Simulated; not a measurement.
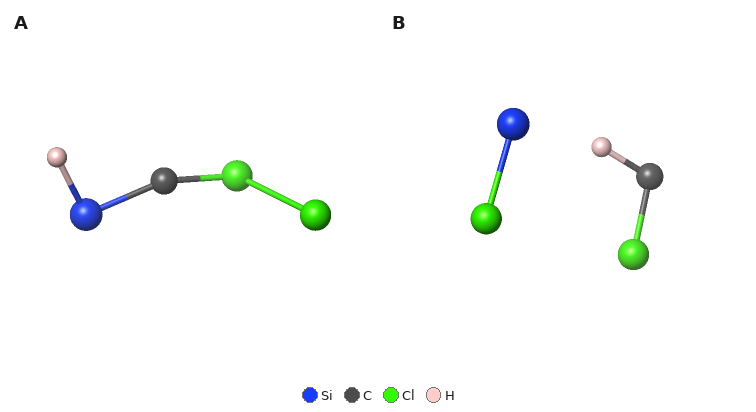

2 stationary structures of one formula. Charge +1, singlet. Geometries: PBE-D4/def2-SVP. Electronic energies: PBE-D4/def2-SVP, without zero-point energy. No frequency run is at hand to confirm each as a minimum.

> Which is lowest in energy, and by how much?

B is lowest (Cs); A lies 179.4 kJ/mol above it (C1).

Timing: of two timed runs behind this (inputs of 5 atoms), the shorter took 20 s of wall time and the longer 68 s, on 2 threads of Arm Neoverse V2. The hosts were shared, so the times are rough. The program was a development build.
